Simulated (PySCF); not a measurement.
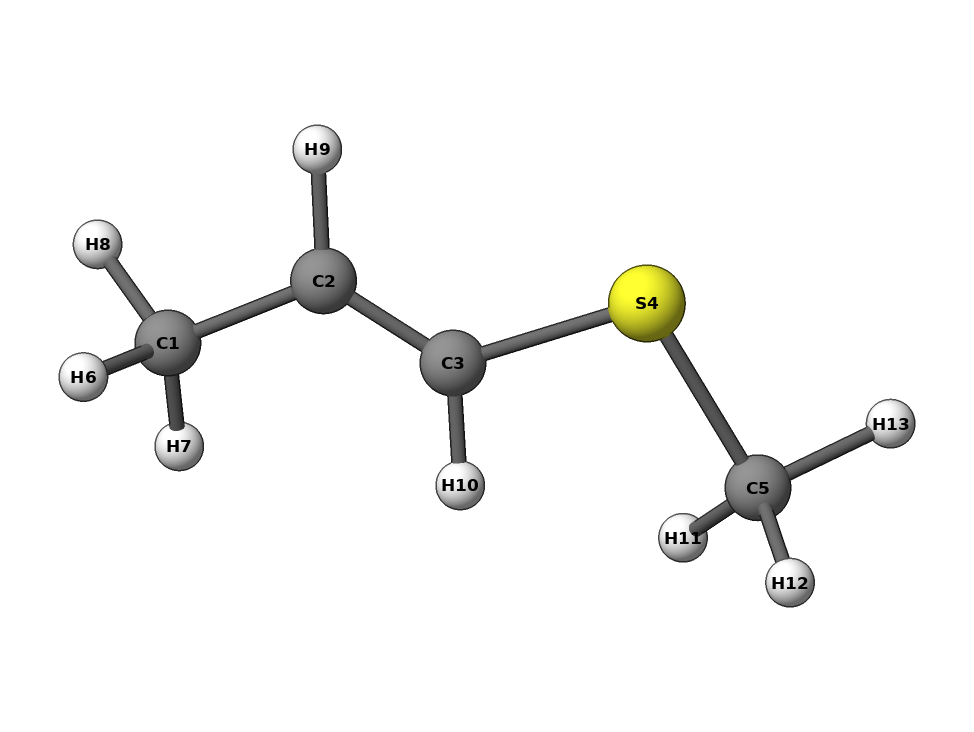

The questions are on isotropic NMR shieldings of the C atoms. Geometry: a distorted geometry made from a computed GFN2-xTB structure, not a minimum. Method: GIAO PBE0/pcSseg-1 NMR shielding, non-relativistic, gas phase (PySCF 2.14.0).

Which C atom is the most shielded (lowest chemical shift)?

C1 (163.2 ppm).

Which C atom is the least shielded (highest chemical shift)?

C3 (56.5 ppm).

How wide is the range of C shifts?

106.7 ppm.

List the isotropic NMR shieldings of the C atoms.

| atom | σ (ppm) |
| --- | --- |
| C1 | 163.2 |
| C2 | 70.0 |
| C3 | 56.5 |
| C5 | 122.5 |

Time and hardware: the PBE0/pcSseg-1 NMR shielding run behind this (13 atoms in its input) took 11 s (wall time) on one thread (processor not recorded).
